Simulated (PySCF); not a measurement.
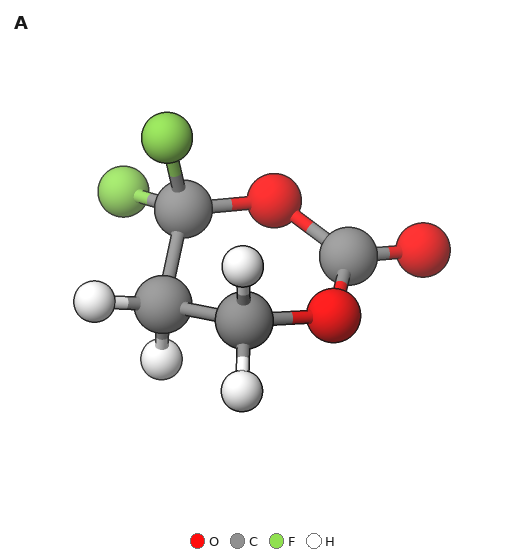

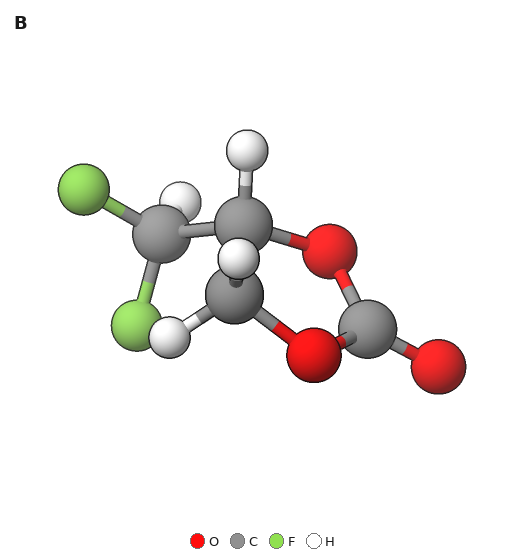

2 stationary structures of one formula. Geometries: GFN2-xTB. Electronic energies: PBE0/pcSseg-1 (PySCF 2.14.0), without zero-point energy. No frequency run is at hand to confirm each as a minimum. Each is one conformer, not always the lowest.

Which is lowest in energy, and by how much?

A is lowest; B lies 6.8 kcal/mol above it. A is `O=C1OCCC(F)(F)O1`, B is `O=C1OC[C@H](C(F)F)O1`.

Time and hardware: of two timed runs behind this (PBE0/pcSseg-1 NMR shielding), the shorter needed 22 s of wall time and the longer 28 s, on one thread of Intel Xeon Platinum 8488C. Shared hosts.
